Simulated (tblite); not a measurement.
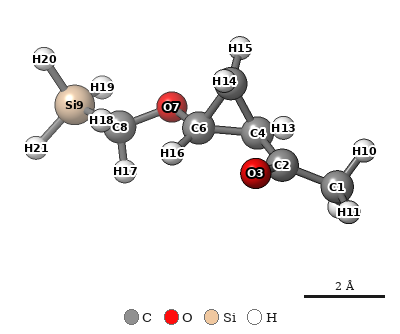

Starting structure of C6H12O2Si. Style: ball-and-stick. Shown at a tilt.

Theory: tblite, GFN2-xTB geometry optimisation, gas phase.

```xyz
21

C    -3.7098    0.8513    0.0299
C    -2.4489    0.1986    0.4794
O    -2.3524   -0.2825    1.6193
C    -1.2575    0.1161   -0.4425
C    -0.6889   -1.3116   -0.3707
C     0.0781   -0.1087    0.1541
O     1.2604    0.0357   -0.5922
C     2.2612    0.2531    0.3714
Si    3.9519    0.4690   -0.3440
H    -4.1221    0.1673   -0.7680
H    -4.4623    0.9045    0.8460
H    -3.4345    1.8134   -0.3950
H    -1.4282    0.5630   -1.4180
H    -0.9948   -1.9884    0.4110
H    -0.4432   -1.6651   -1.3923
H     0.2587   -0.0122    1.2565
H     1.9706    1.2363    0.8433
H     2.2689   -0.4831    1.1806
H     3.9614    0.8694   -1.7527
H     4.6335   -0.8412   -0.2506
H     4.6889    1.3869    0.5339
```

### Predict the outcome.

The atom that moves furthest after the best rigid fit is H12 (1.29 Å). By element the largest moves are H 1.29 Å, C 0.87 Å, O 0.80 Å, Si 0.54 Å. Among the contacts that change: C8–Si9 1.848 → 1.906 Å, C4–C6 1.480 → 1.532 Å, C5–C6 1.520 → 1.478 Å, C1–H10 1.129 → 1.088 Å. Bond angles that change, for instance: C2–C4–C5 108.3° → 119.0°, C5–C6–O7 108.8° → 118.9°, C6–O7–C8 104.5° → 113.7°. Among other motions, torsion angles change about C6–O7 by about 60°, C8–Si9 by about 30°. The energy falls by 23.9 kcal/mol in 183 geometry steps.

Final geometry:

```xyz
21

C    -2.9665    1.3079    0.0727
C    -2.2827    0.0236    0.4793
O    -2.6286   -0.6272    1.4398
C    -1.1425   -0.3664   -0.3732
C    -0.7739   -1.8335   -0.4815
C     0.0868   -0.9487    0.3320
O     1.3400   -0.6188   -0.1399
C     1.8916    0.5428    0.4647
Si    3.5509    0.8263   -0.4304
H    -3.4271    1.1748   -0.9045
H    -3.7307    1.5705    0.7988
H    -2.2380    2.1123   -0.0031
H    -0.9483    0.2518   -1.2396
H    -1.4095   -2.5311    0.0418
H    -0.3915   -2.1730   -1.4306
H     0.0103   -1.0137    1.4168
H     1.2050    1.3915    0.3480
H     2.0128    0.3778    1.5434
H     3.2635    1.0584   -1.8452
H     4.3841   -0.3592   -0.2546
H     4.1853    2.0057    0.1648
```

After the run, drawn alike:

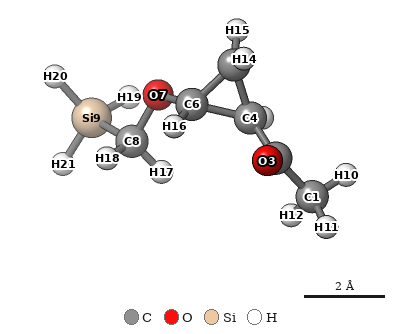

Cost: the GFN2-xTB geometry optimisation behind this (21 atoms in its input) took 1.6 s of wall time on one thread of Arm Neoverse V1, with a peak memory of 0.18 GiB. The host was shared with other jobs, which can slow a run.
